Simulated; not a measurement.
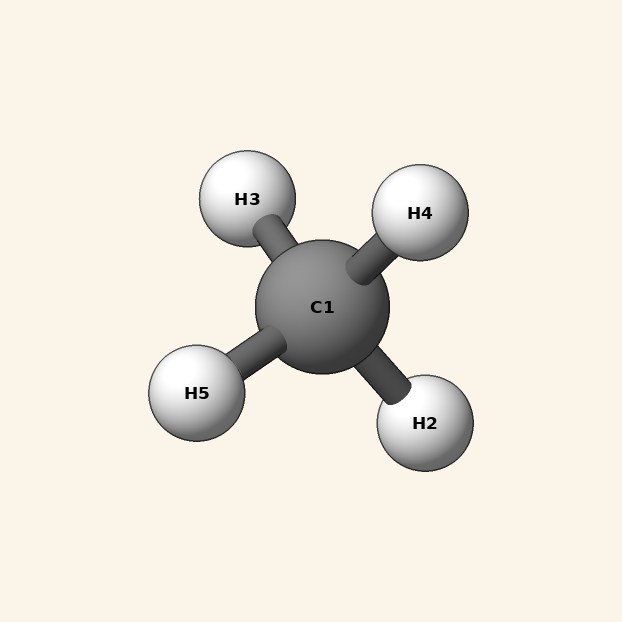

The questions are on Mulliken charges. The computed structure is the end point of a PBE0-D4/def2-TZVP optimisation. Method: RKS PBE0-D4/def2-TZVP.

Give the Mulliken charges atom by atom.

```csv
atom,value (e)
C1,−0.53
H2,0.13
H3,0.13
H4,0.13
H5,0.13
```

Mulliken values depend strongly on the basis set and can even reverse the polarity of a bond.

The PBE0-D4/def2-TZVP relaxation behind this (5 atoms in its input) took 0.55 s on 8 threads of Arm Neoverse V1. The host was shared, so the time is rough. The program was a development build.
